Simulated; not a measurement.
**Molecular dynamics of WNH$_{3}$F$_{5}$ (part 1 of 3)**

WNH$_{3}$F$_{5}$, multiplicity 2, computed with UHF/def2-SVP.

It belongs to a series of runs on one base structure; here: dynamics from the highest image of the converged band. Figures and captions count atoms from 1; the log counts them from 0 in places.

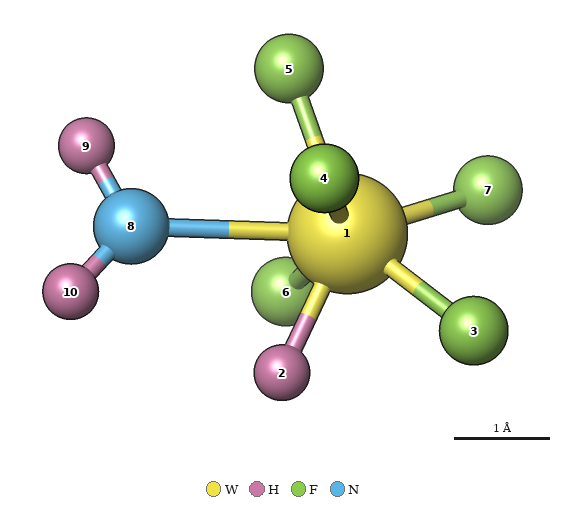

The starting structure (ball-and-stick view, seen at a tilt; atoms are numbered from 1 in the order of the input). Sticks mark near contacts. Bond lengths as drawn: F–W 1.85 to 1.89 Å, H–N 1.01 Å, H–W 1.66 Å and N–W 2.29 Å.

### Results in brief

```csv
quantity,value
outcome,finished
mean temperature over the second half,93 K
trajectory,"200 steps, 100 fs"
ensemble,nve
temperature in the input,100.0 K
time step,0.5 fs
potential energy (last step),−16855.5037 eV
mean-field energy (last step),−16855.5037 eV
⟨S²⟩ (last step),0.763
largest force (length of the vector) (last step),1.578 eV/Å
hardware,"4 threads of Arm Neoverse V1, 24 GiB of memory available, shared host"
wall time,8.6 min (CPU time 33 min)
peak memory,0.45 GiB
```

So short a trajectory is not equilibrated.

### Input file
```yaml
crystal:
  periodic: [false, false, false]
  atoms:
    - { symbol: W, position_ang: [0.109095, 0.038541, 0.391924] }
    - { symbol: H, position_ang: [1.478511, -0.199519, 1.301958] }
    - { symbol: F, position_ang: [1.544483, 0.645398, -0.632571] }
    - { symbol: F, position_ang: [0.062664, 1.819383, 0.893675] }
    - { symbol: F, position_ang: [-1.750982, 0.136958, 0.710274] }
    - { symbol: F, position_ang: [0.066792, -1.77694, 0.780579] }
    - { symbol: F, position_ang: [-0.378516, -0.539977, -1.296964] }
    - { symbol: "N", position_ang: [-0.272765, -0.032323, 2.647213] }
    - { symbol: H, position_ang: [-1.237279, -0.089484, 2.954041] }
    - { symbol: H, position_ang: [0.377997, -0.002038, 3.41987] }
magnetization:
  spin_polarized: true
  initial_magnetization: 1
basis:
  gaussian: { orbitals: def2-SVP }
hamiltonian:
  xc: hf
md:
  timestep: 0.5
  n_steps: 200
  ensemble: nve
  temperature: 100.0
  initial_velocities: maxwell_boltzmann
  seed: 10821
```

Command:
```bash
dft run input.yaml --threads 4 --pin off --max-ram 5120MiB --backend cpu --events-out ev --progress --plain --runs-dir out
```

### The program's output
```
Engine: dft, aarch64-unknown-linux-gnu
Functional definition: HF
  exchange = exact_x
  correlation = 0
1379 factors; integrals over basis functions are off by at most 3.9e-4 eV
mean field evaluation 1: about -16842.8608 eV, gradient 5.3e1 eV
mean field evaluation 2: about -16842.8690 eV, gradient 5.3e1 eV
mean field evaluation 4: about -16854.9379 eV, gradient 5.2e0 eV
mean field evaluation 8: about -16855.5301 eV, gradient 5.1e-1 eV
mean field evaluation 16: about -16855.5412 eV, gradient 1.3e-5 eV
mean field evaluation 32: about -16852.3947 eV, gradient 1.6e0 eV
mean field -16855.54119417 eV, -619.4297137897 hartree, gradient 1.3e-5 eV, S^2 0.762776; 0 other end points of the search recorded, 0 dependent functions left out
the calculation of the forces begins
reference -16855.54119417 eV, -619.4297137897 hartree; 35, 34 occupied and 96, 97 virtual orbitals, 1379 factors
md step     0: t =     0.00 fs  T =   100.0 K  F+E_penalty+E_count = -16855.54119417 eV  E_kin = 0.103408 eV  conserved = -16855.43778617 eV  (88 SCF iters)
these checks for a lower state are left out or cut short: starts, cluster_reference, orbital_swaps, neighbouring_geometries, increment
1379 factors; integrals over basis functions are off by at most 3.9e-4 eV
mean field -16855.54034571 eV, -619.4296826092 hartree, gradient 3.2e-5 eV, S^2 0.762763; 0 other end points of the search recorded, 0 dependent functions left out
the calculation of the forces begins
reference -16855.54034571 eV, -619.4296826092 hartree; 35, 34 occupied and 96, 97 virtual orbitals, 1379 factors
md step     1: t =     0.50 fs  T =    99.2 K  F+E_penalty+E_count = -16855.54034571 eV  E_kin = 0.102579 eV  conserved = -16855.43776648 eV  (38 SCF iters)
[... from here on the SCF iterations and repeated set-up lines of each step are left out, up to the last step ...]
md step     2: t =     1.00 fs  T =    97.1 K  F+E_penalty+E_count = -16855.53808705 eV  E_kin = 0.100367 eV  conserved = -16855.43771999 eV  (37 SCF iters)
md step     3: t =     1.50 fs  T =    94.3 K  F+E_penalty+E_count = -16855.53512917 eV  E_kin = 0.097462 eV  conserved = -16855.43766713 eV  (38 SCF iters)
md step     4: t =     2.00 fs  T =    91.5 K  F+E_penalty+E_count = -16855.53228156 eV  E_kin = 0.094650 eV  conserved = -16855.43763202 eV  (37 SCF iters)
md step     5: t =     2.50 fs  T =    89.4 K  F+E_penalty+E_count = -16855.53008480 eV  E_kin = 0.092456 eV  conserved = -16855.43762895 eV  (38 SCF iters)
md step     6: t =     3.00 fs  T =    87.9 K  F+E_penalty+E_count = -16855.52859188 eV  E_kin = 0.090937 eV  conserved = -16855.43765454 eV  (38 SCF iters)
md step     7: t =     3.50 fs  T =    86.8 K  F+E_penalty+E_count = -16855.52741812 eV  E_kin = 0.089728 eV  conserved = -16855.43769059 eV  (37 SCF iters)
md step     8: t =     4.00 fs  T =    85.4 K  F+E_penalty+E_count = -16855.52601687 eV  E_kin = 0.088301 eV  conserved = -16855.43771539 eV  (35 SCF iters)
md step     9: t =     4.50 fs  T =    83.4 K  F+E_penalty+E_count = -16855.52400940 eV  E_kin = 0.086293 eV  conserved = -16855.43771617 eV  (37 SCF iters)
md step    10: t =     5.00 fs  T =    80.9 K  F+E_penalty+E_count = -16855.52138596 eV  E_kin = 0.083692 eV  conserved = -16855.43769385 eV  (37 SCF iters)
md step    11: t =     5.50 fs  T =    78.2 K  F+E_penalty+E_count = -16855.51849549 eV  E_kin = 0.080835 eV  conserved = -16855.43766059 eV  (37 SCF iters)
md step    12: t =     6.00 fs  T =    75.6 K  F+E_penalty+E_count = -16855.51585878 eV  E_kin = 0.078226 eV  conserved = -16855.43763280 eV  (37 SCF iters)
md step    13: t =     6.50 fs  T =    73.8 K  F+E_penalty+E_count = -16855.51391259 eV  E_kin = 0.076289 eV  conserved = -16855.43762361 eV  (37 SCF iters)
md step    14: t =     7.00 fs  T =    72.7 K  F+E_penalty+E_count = -16855.51280214 eV  E_kin = 0.075164 eV  conserved = -16855.43763808 eV  (37 SCF iters)
md step    15: t =     7.50 fs  T =    72.2 K  F+E_penalty+E_count = -16855.51230269 eV  E_kin = 0.074632 eV  conserved = -16855.43767104 eV  (39 SCF iters)
md step    16: t =     8.00 fs  T =    71.7 K  F+E_penalty+E_count = -16855.51190111 eV  E_kin = 0.074192 eV  conserved = -16855.43770882 eV  (37 SCF iters)
md step    17: t =     8.50 fs  T =    70.9 K  F+E_penalty+E_count = -16855.51101149 eV  E_kin = 0.073278 eV  conserved = -16855.43773386 eV  (37 SCF iters)
md step    18: t =     9.00 fs  T =    69.2 K  F+E_penalty+E_count = -16855.50924864 eV  E_kin = 0.071516 eV  conserved = -16855.43773228 eV  (37 SCF iters)
md step    19: t =     9.50 fs  T =    66.7 K  F+E_penalty+E_count = -16855.50664384 eV  E_kin = 0.068943 eV  conserved = -16855.43770083 eV  (37 SCF iters)
md step    20: t =    10.00 fs  T =    63.9 K  F+E_penalty+E_count = -16855.50368928 eV  E_kin = 0.066038 eV  conserved = -16855.43765114 eV  (36 SCF iters)
md step    21: t =    10.50 fs  T =    61.5 K  F+E_penalty+E_count = -16855.50115425 eV  E_kin = 0.063548 eV  conserved = -16855.43760599 eV  (37 SCF iters)
md step    22: t =    11.00 fs  T =    60.1 K  F+E_penalty+E_count = -16855.49973342 eV  E_kin = 0.062145 eV  conserved = -16855.43758817 eV  (37 SCF iters)
md step    23: t =    11.50 fs  T =    60.0 K  F+E_penalty+E_count = -16855.49969981 eV  E_kin = 0.062093 eV  conserved = -16855.43760726 eV  (36 SCF iters)
md step    24: t =    12.00 fs  T =    61.0 K  F+E_penalty+E_count = -16855.50075891 eV  E_kin = 0.063105 eV  conserved = -16855.43765385 eV  (36 SCF iters)
md step    25: t =    12.50 fs  T =    62.4 K  F+E_penalty+E_count = -16855.50219170 eV  E_kin = 0.064487 eV  conserved = -16855.43770515 eV  (37 SCF iters)
md step    26: t =    13.00 fs  T =    63.3 K  F+E_penalty+E_count = -16855.50320311 eV  E_kin = 0.065465 eV  conserved = -16855.43773805 eV  (37 SCF iters)
md step    27: t =    13.50 fs  T =    63.4 K  F+E_penalty+E_count = -16855.50327859 eV  E_kin = 0.065538 eV  conserved = -16855.43774060 eV  (38 SCF iters)
md step    28: t =    14.00 fs  T =    62.5 K  F+E_penalty+E_count = -16855.50237163 eV  E_kin = 0.064656 eV  conserved = -16855.43771610 eV  (38 SCF iters)
md step    29: t =    14.50 fs  T =    61.1 K  F+E_penalty+E_count = -16855.50085838 eV  E_kin = 0.063180 eV  conserved = -16855.43767882 eV  (39 SCF iters)
md step    30: t =    15.00 fs  T =    59.6 K  F+E_penalty+E_count = -16855.49931842 eV  E_kin = 0.061672 eV  conserved = -16855.43764624 eV  (39 SCF iters)
md step    31: t =    15.50 fs  T =    58.6 K  F+E_penalty+E_count = -16855.49826220 eV  E_kin = 0.060631 eV  conserved = -16855.43763162 eV  (40 SCF iters)
md step    32: t =    16.00 fs  T =    58.3 K  F+E_penalty+E_count = -16855.49792176 eV  E_kin = 0.060282 eV  conserved = -16855.43763943 eV  (40 SCF iters)
md step    33: t =    16.50 fs  T =    58.5 K  F+E_penalty+E_count = -16855.49817879 eV  E_kin = 0.060514 eV  conserved = -16855.43766442 eV  (40 SCF iters)
md step    34: t =    17.00 fs  T =    58.9 K  F+E_penalty+E_count = -16855.49864766 eV  E_kin = 0.060954 eV  conserved = -16855.43769368 eV  (41 SCF iters)
md step    35: t =    17.50 fs  T =    59.2 K  F+E_penalty+E_count = -16855.49887852 eV  E_kin = 0.061167 eV  conserved = -16855.43771168 eV  (40 SCF iters)
md step    36: t =    18.00 fs  T =    58.9 K  F+E_penalty+E_count = -16855.49859902 eV  E_kin = 0.060892 eV  conserved = -16855.43770722 eV  (40 SCF iters)
md step    37: t =    18.50 fs  T =    58.2 K  F+E_penalty+E_count = -16855.49788491 eV  E_kin = 0.060205 eV  conserved = -16855.43767996 eV  (40 SCF iters)
md step    38: t =    19.00 fs  T =    57.6 K  F+E_penalty+E_count = -16855.49716048 eV  E_kin = 0.059518 eV  conserved = -16855.43764259 eV  (37 SCF iters)
md step    39: t =    19.50 fs  T =    57.4 K  F+E_penalty+E_count = -16855.49699897 eV  E_kin = 0.059383 eV  conserved = -16855.43761580 eV  (37 SCF iters)
md step    40: t =    20.00 fs  T =    58.2 K  F+E_penalty+E_count = -16855.49780483 eV  E_kin = 0.060188 eV  conserved = -16855.43761693 eV  (39 SCF iters)
md step    41: t =    20.50 fs  T =    59.9 K  F+E_penalty+E_count = -16855.49955146 eV  E_kin = 0.061903 eV  conserved = -16855.43764896 eV  (39 SCF iters)
md step    42: t =    21.00 fs  T =    61.9 K  F+E_penalty+E_count = -16855.50173779 eV  E_kin = 0.064040 eV  conserved = -16855.43769790 eV  (39 SCF iters)
md step    43: t =    21.50 fs  T =    63.7 K  F+E_penalty+E_count = -16855.50360210 eV  E_kin = 0.065861 eV  conserved = -16855.43774082 eV  (39 SCF iters)
md step    44: t =    22.00 fs  T =    64.5 K  F+E_penalty+E_count = -16855.50447385 eV  E_kin = 0.066715 eV  conserved = -16855.43775856 eV  (37 SCF iters)
md step    45: t =    22.50 fs  T =    64.1 K  F+E_penalty+E_count = -16855.50407019 eV  E_kin = 0.066325 eV  conserved = -16855.43774519 eV  (88 SCF iters)
md step    46: t =    23.00 fs  T =    62.7 K  F+E_penalty+E_count = -16855.50259390 eV  E_kin = 0.064885 eV  conserved = -16855.43770868 eV  (37 SCF iters)
md step    47: t =    23.50 fs  T =    60.9 K  F+E_penalty+E_count = -16855.50061336 eV  E_kin = 0.062948 eV  conserved = -16855.43766551 eV  (36 SCF iters)
md step    48: t =    24.00 fs  T =    59.2 K  F+E_penalty+E_count = -16855.49880677 eV  E_kin = 0.061174 eV  conserved = -16855.43763283 eV  (37 SCF iters)
md step    49: t =    24.50 fs  T =    58.1 K  F+E_penalty+E_count = -16855.49769282 eV  E_kin = 0.060071 eV  conserved = -16855.43762197 eV  (37 SCF iters)
md step    50: t =    25.00 fs  T =    57.8 K  F+E_penalty+E_count = -16855.49744982 eV  E_kin = 0.059815 eV  conserved = -16855.43763525 eV  (37 SCF iters)
md step    51: t =    25.50 fs  T =    58.2 K  F+E_penalty+E_count = -16855.49787741 eV  E_kin = 0.060212 eV  conserved = -16855.43766579 eV  (37 SCF iters)
md step    52: t =    26.00 fs  T =    58.8 K  F+E_penalty+E_count = -16855.49850459 eV  E_kin = 0.060804 eV  conserved = -16855.43770010 eV  (37 SCF iters)
md step    53: t =    26.50 fs  T =    59.1 K  F+E_penalty+E_count = -16855.49880208 eV  E_kin = 0.061079 eV  conserved = -16855.43772298 eV  (37 SCF iters)
md step    54: t =    27.00 fs  T =    58.7 K  F+E_penalty+E_count = -16855.49841806 eV  E_kin = 0.060694 eV  conserved = -16855.43772423 eV  (36 SCF iters)
md step    55: t =    27.50 fs  T =    57.7 K  F+E_penalty+E_count = -16855.49733456 eV  E_kin = 0.059631 eV  conserved = -16855.43770391 eV  (37 SCF iters)
md step    56: t =    28.00 fs  T =    56.3 K  F+E_penalty+E_count = -16855.49586049 eV  E_kin = 0.058186 eV  conserved = -16855.43767414 eV  (38 SCF iters)
md step    57: t =    28.50 fs  T =    54.9 K  F+E_penalty+E_count = -16855.49444618 eV  E_kin = 0.056793 eV  conserved = -16855.43765270 eV  (38 SCF iters)
md step    58: t =    29.00 fs  T =    53.9 K  F+E_penalty+E_count = -16855.49341203 eV  E_kin = 0.055759 eV  conserved = -16855.43765277 eV  (37 SCF iters)
md step    59: t =    29.50 fs  T =    53.3 K  F+E_penalty+E_count = -16855.49275054 eV  E_kin = 0.055076 eV  conserved = -16855.43767417 eV  (37 SCF iters)
md step    60: t =    30.00 fs  T =    52.6 K  F+E_penalty+E_count = -16855.49213099 eV  E_kin = 0.054428 eV  conserved = -16855.43770318 eV  (38 SCF iters)
md step    61: t =    30.50 fs  T =    51.6 K  F+E_penalty+E_count = -16855.49110889 eV  E_kin = 0.053388 eV  conserved = -16855.43772121 eV  (38 SCF iters)
md step    62: t =    31.00 fs  T =    50.0 K  F+E_penalty+E_count = -16855.48941012 eV  E_kin = 0.051694 eV  conserved = -16855.43771596 eV  (37 SCF iters)
md step    63: t =    31.50 fs  T =    47.8 K  F+E_penalty+E_count = -16855.48712112 eV  E_kin = 0.049433 eV  conserved = -16855.43768772 eV  (36 SCF iters)
md step    64: t =    32.00 fs  T =    45.5 K  F+E_penalty+E_count = -16855.48468773 eV  E_kin = 0.047040 eV  conserved = -16855.43764779 eV  (36 SCF iters)
md step    65: t =    32.50 fs  T =    43.6 K  F+E_penalty+E_count = -16855.48274180 eV  E_kin = 0.045130 eV  conserved = -16855.43761202 eV  (37 SCF iters)
md step    66: t =    33.00 fs  T =    42.8 K  F+E_penalty+E_count = -16855.48185346 eV  E_kin = 0.044260 eV  conserved = -16855.43759369 eV  (38 SCF iters)
md step    67: t =    33.50 fs  T =    43.2 K  F+E_penalty+E_count = -16855.48232022 eV  E_kin = 0.044721 eV  conserved = -16855.43759892 eV  (36 SCF iters)
md step    68: t =    34.00 fs  T =    44.9 K  F+E_penalty+E_count = -16855.48406766 eV  E_kin = 0.046442 eV  conserved = -16855.43762525 eV  (38 SCF iters)
md step    69: t =    34.50 fs  T =    47.4 K  F+E_penalty+E_count = -16855.48668673 eV  E_kin = 0.049024 eV  conserved = -16855.43766284 eV  (37 SCF iters)
md step    70: t =    35.00 fs  T =    50.2 K  F+E_penalty+E_count = -16855.48958880 eV  E_kin = 0.051891 eV  conserved = -16855.43769772 eV  (37 SCF iters)
md step    71: t =    35.50 fs  T =    52.7 K  F+E_penalty+E_count = -16855.49222528 eV  E_kin = 0.054509 eV  conserved = -16855.43771673 eV  (37 SCF iters)
md step    72: t =    36.00 fs  T =    54.7 K  F+E_penalty+E_count = -16855.49429241 eV  E_kin = 0.056579 eV  conserved = -16855.43771316 eV  (37 SCF iters)
md step    73: t =    36.50 fs  T =    56.2 K  F+E_penalty+E_count = -16855.49583371 eV  E_kin = 0.058143 eV  conserved = -16855.43769072 eV  (37 SCF iters)
md step    74: t =    37.00 fs  T =    57.6 K  F+E_penalty+E_count = -16855.49718124 eV  E_kin = 0.059518 eV  conserved = -16855.43766275 eV  (36 SCF iters)
md step    75: t =    37.50 fs  T =    59.1 K  F+E_penalty+E_count = -16855.49875118 eV  E_kin = 0.061106 eV  conserved = -16855.43764553 eV  (39 SCF iters)
md step    76: t =    38.00 fs  T =    61.1 K  F+E_penalty+E_count = -16855.50079805 eV  E_kin = 0.063149 eV  conserved = -16855.43764869 eV  (38 SCF iters)
md step    77: t =    38.50 fs  T =    63.4 K  F+E_penalty+E_count = -16855.50327119 eV  E_kin = 0.065602 eV  conserved = -16855.43766920 eV  (37 SCF iters)
md step    78: t =    39.00 fs  T =    65.9 K  F+E_penalty+E_count = -16855.50586119 eV  E_kin = 0.068167 eV  conserved = -16855.43769383 eV  (36 SCF iters)
md step    79: t =    39.50 fs  T =    68.2 K  F+E_penalty+E_count = -16855.50820004 eV  E_kin = 0.070492 eV  conserved = -16855.43770806 eV  (36 SCF iters)
md step    80: t =    40.00 fs  T =    70.0 K  F+E_penalty+E_count = -16855.51008177 eV  E_kin = 0.072377 eV  conserved = -16855.43770485 eV  (36 SCF iters)
md step    81: t =    40.50 fs  T =    71.4 K  F+E_penalty+E_count = -16855.51157041 eV  E_kin = 0.073883 eV  conserved = -16855.43768768 eV  (36 SCF iters)
md step    82: t =    41.00 fs  T =    72.8 K  F+E_penalty+E_count = -16855.51294840 eV  E_kin = 0.075282 eV  conserved = -16855.43766686 eV  (35 SCF iters)
md step    83: t =    41.50 fs  T =    74.4 K  F+E_penalty+E_count = -16855.51455626 eV  E_kin = 0.076903 eV  conserved = -16855.43765346 eV  (37 SCF iters)
md step    84: t =    42.00 fs  T =    76.4 K  F+E_penalty+E_count = -16855.51661777 eV  E_kin = 0.078964 eV  conserved = -16855.43765426 eV  (39 SCF iters)
md step    85: t =    42.50 fs  T =    78.8 K  F+E_penalty+E_count = -16855.51912994 eV  E_kin = 0.081460 eV  conserved = -16855.43766967 eV  (38 SCF iters)
md step    86: t =    43.00 fs  T =    81.4 K  F+E_penalty+E_count = -16855.52185230 eV  E_kin = 0.084158 eV  conserved = -16855.43769445 eV  (39 SCF iters)
md step    87: t =    43.50 fs  T =    83.8 K  F+E_penalty+E_count = -16855.52438964 eV  E_kin = 0.086670 eV  conserved = -16855.43771928 eV  (37 SCF iters)
md step    88: t =    44.00 fs  T =    85.7 K  F+E_penalty+E_count = -16855.52633930 eV  E_kin = 0.088605 eV  conserved = -16855.43773384 eV  (37 SCF iters)
md step    89: t =    44.50 fs  T =    86.8 K  F+E_penalty+E_count = -16855.52745480 eV  E_kin = 0.089724 eV  conserved = -16855.43773050 eV  (38 SCF iters)
md step    90: t =    45.00 fs  T =    87.1 K  F+E_penalty+E_count = -16855.52776602 eV  E_kin = 0.090058 eV  conserved = -16855.43770816 eV  (39 SCF iters)
md step    91: t =    45.50 fs  T =    87.0 K  F+E_penalty+E_count = -16855.52759523 eV  E_kin = 0.089921 eV  conserved = -16855.43767447 eV  (40 SCF iters)
md step    92: t =    46.00 fs  T =    86.8 K  F+E_penalty+E_count = -16855.52744009 eV  E_kin = 0.089797 eV  conserved = -16855.43764340 eV  (39 SCF iters)
md step    93: t =    46.50 fs  T =    87.2 K  F+E_penalty+E_count = -16855.52776084 eV  E_kin = 0.090132 eV  conserved = -16855.43762861 eV  (83 SCF iters)
md step    94: t =    47.00 fs  T =    88.1 K  F+E_penalty+E_count = -16855.52877485 eV  E_kin = 0.091139 eV  conserved = -16855.43763561 eV  (38 SCF iters)
md step    95: t =    47.50 fs  T =    89.7 K  F+E_penalty+E_count = -16855.53037487 eV  E_kin = 0.092716 eV  conserved = -16855.43765858 eV  (38 SCF iters)
md step    96: t =    48.00 fs  T =    91.4 K  F+E_penalty+E_count = -16855.53221759 eV  E_kin = 0.094533 eV  conserved = -16855.43768432 eV  (39 SCF iters)
md step    97: t =    48.50 fs  T =    93.1 K  F+E_penalty+E_count = -16855.53392212 eV  E_kin = 0.096221 eV  conserved = -16855.43770072 eV  (40 SCF iters)
md step    98: t =    49.00 fs  T =    94.3 K  F+E_penalty+E_count = -16855.53525317 eV  E_kin = 0.097550 eV  conserved = -16855.43770330 eV  (40 SCF iters)
md step    99: t =    49.50 fs  T =    95.2 K  F+E_penalty+E_count = -16855.53619031 eV  E_kin = 0.098494 eV  conserved = -16855.43769588 eV  (40 SCF iters)
md step   100: t =    50.00 fs  T =    95.9 K  F+E_penalty+E_count = -16855.53687043 eV  E_kin = 0.099184 eV  conserved = -16855.43768641 eV  (40 SCF iters)
md step   101: t =    50.50 fs  T =    96.5 K  F+E_penalty+E_count = -16855.53746424 eV  E_kin = 0.099782 eV  conserved = -16855.43768185 eV  (40 SCF iters)
md step   102: t =    51.00 fs  T =    97.1 K  F+E_penalty+E_count = -16855.53806492 eV  E_kin = 0.100380 eV  conserved = -16855.43768518 eV  (40 SCF iters)
```
